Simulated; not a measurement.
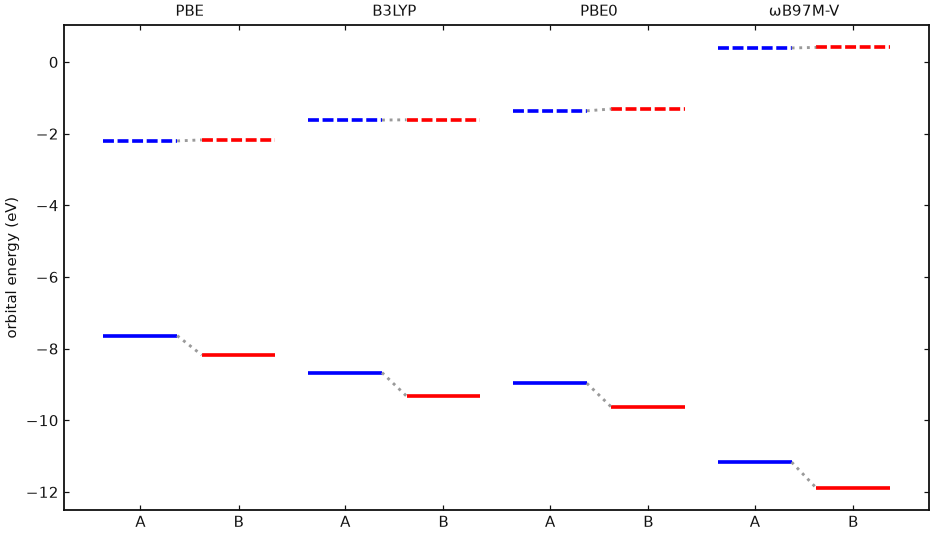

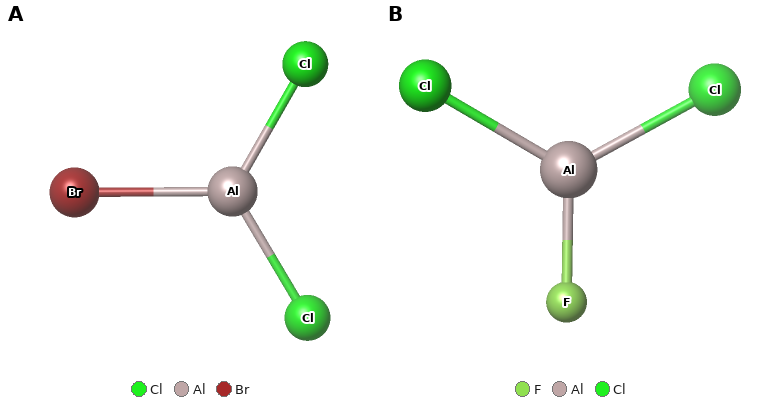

One change: A, AlBrCl₂ (SMILES [Cl][Al]([Cl])[Br]), becomes B, AlCl₂F (SMILES [F][Al]([Cl])[Cl]). Br on Al is replaced by F. HOMO (solid) and LUMO (dashed) computed in def2-TZVPP at PBE0-D4/def2-TZVP geometries, both minima by their frequencies, gas phase. Empty levels above zero depend strongly on the basis.

What does the change do to HOMO and LUMO?

Answer. PBE: the HOMO falls by 0.54 eV, the LUMO rises by 0.03 eV, and the separation goes from 5.44 to 6.00 eV. B3LYP: the HOMO falls by 0.66 eV, the LUMO hardly moves, and the separation goes from 7.05 to 7.71 eV. PBE0: the HOMO falls by 0.67 eV, the LUMO rises by 0.05 eV, and the separation goes from 7.60 to 8.32 eV. ωB97M-V: the HOMO falls by 0.72 eV, the LUMO rises by 0.02 eV, and the separation goes from 11.56 to 12.30 eV.

Do the functionals agree on the effect?

Answer. They agree on the direction for both levels; the HOMO shift lies between −0.72 and −0.54 eV and the LUMO shift between 0.01 and 0.05 eV, while the separations themselves differ by up to 6.3 eV between functionals.
